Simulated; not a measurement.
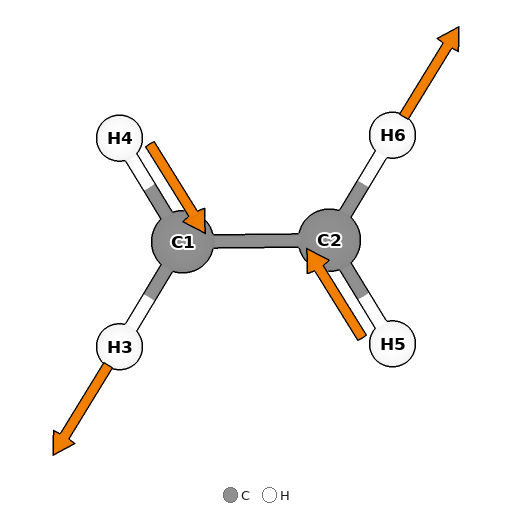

The arrows show one normal mode. Harmonic vibrations computed with RKS PBE0-D4/def2-TZVP at a stationary point of the same level.

### Describe the motion.

Mostly out-of-phase stretching of 4 C–H bonds.

### At what wavenumber does it lie?

3222 cm⁻¹; it is mode 11 of 12 counted from the lowest.

Run time: the PBE0-D4/def2-TZVP vibrational analysis behind this (6 atoms in its input) needed 10 s of wall time on 4 threads of Arm Neoverse V1. The host was shared, and the program was a development build.
